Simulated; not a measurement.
Calibrating BHLYP-D4/def2-TZVPP on molecular compounds of Al

The atomisation energy (no zero-point term) in kJ/mol of 8 molecular compounds of Al: x at BHLYP-D4/def2-TZVPP, y at CCSD(T)/CBS estimate. Shapes, held fixed at every level: PBE0-D4/def2-TZVP. Flexible molecules stand in one conformer, not always the lowest. Programs: an electronic-structure code.

| molecule | x (kJ/mol) | y (kJ/mol) |
| --- | --- | --- |
| AlH2(CN) | 1723 | 1799 |
| Al(OH)2F | 2318 | 2476 |
| Al(NH2)(SH)2 | 2488 | 2579 |
| CH4AlClS (SMILES C[S][AlH][Cl]) | 2590 | 2663 |
| Al(NH2)(OH)2 | 2884 | ? |
| CH5AlO3 (SMILES C[O][Al]([OH])[OH]) | 3794 | 3982 |
| CH7AlO2Si (SMILES [CH3][Al]([OH])[O][SiH3]) | 4315 | 4452 |
| C3H9AlS3 (SMILES C[S][Al]([S]C)[S]C) | 5615 | 5763 |

Question: Fit y = c + s·x to the known rows and predict y for Al(NH2)(OH)2.

Answer: 
1. Means of the 7 rows: x = 3263.29, y = 3387.7.
2. Σ(Δx)² = 11238747, Σ(Δx·Δy) = 11444543, so the slope is 11444543/11238747 = 1.0183.
3. Intercept: 3387.7 − (1.0183) × 3263.29 = 64.7. The largest residual of the fit is 54.
4. Al(NH2)(OH)2: 64.7 + 1.0183 × 2884 = 3001 kJ/mol.

CCSD(T)/CBS estimate gives 3037 kJ/mol, so the prediction is off by -36 kJ/mol, within the largest residual. Uncorrected, BHLYP-D4/def2-TZVPP misses Al(NH2)(OH)2 by -153 kJ/mol, and the other rows by 124 on average. The line removes about 75 % of this miss. Left out in turn, the other rows are missed by 42 kJ/mol on average. The CBS estimate extrapolates MP2 from def2-TZVPP and def2-QZVPP and adds CCSD(T) − MP2 in the triple-zeta set, cores frozen.

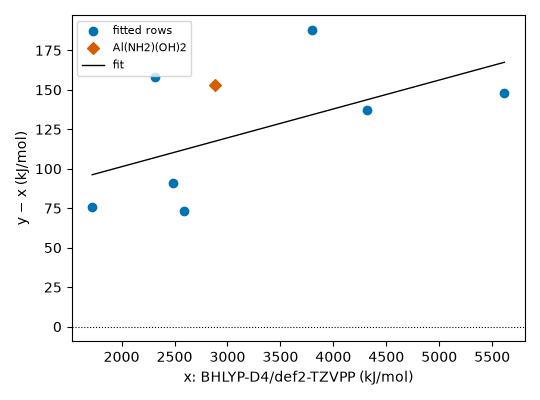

The correction y − x against x, with the fitted line and the withheld molecule.

Timing: 24 timed runs behind this (inputs of 5 to 16 atoms) needed 1.1 s to 2 min of wall time each (median 10 s), on 2 to 4 threads of various AMD EPYC, Arm Neoverse and Intel Xeon processors (where recorded), plus one NVIDIA H100 GPU for 6 of the runs. Some hosts and some GPUs were shared with other jobs. The program was a development build.
